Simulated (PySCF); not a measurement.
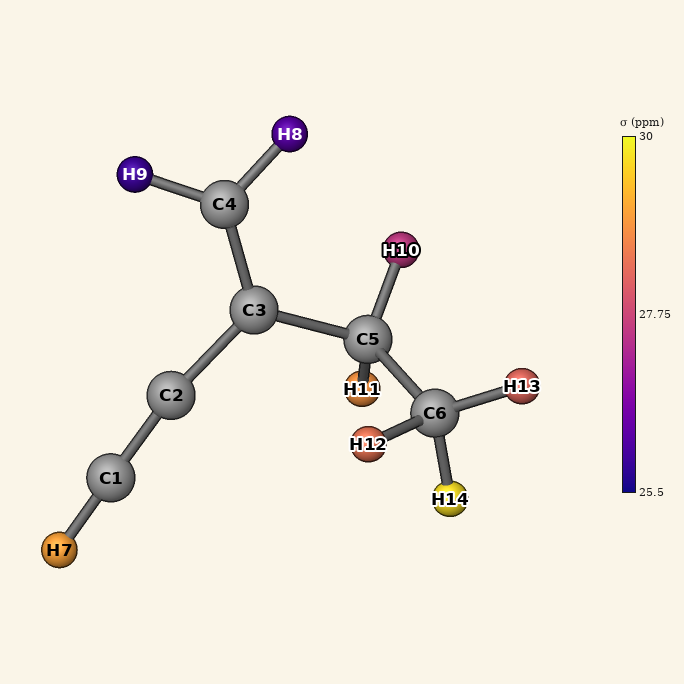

Atoms are coloured by their isotropic NMR shieldings (H only, the others grey). Geometry: a frame of a GFN2-xTB molecular-dynamics simulation, not a minimum. Level of theory: GIAO PBE0/pcSseg-1 NMR shielding, non-relativistic, gas phase (PySCF 2.14.0).

List the isotropic NMR shieldings of the H atoms.

```tsv
atom	σ (ppm)
H7	29.04
H8	26.19
H9	25.90
H10	27.57
H11	28.86
H12	28.47
H13	28.27
H14	29.74
```

Cost: the PBE0/pcSseg-1 NMR shielding run behind this (14 atoms in its input) took 33 s on one thread (processor not recorded).
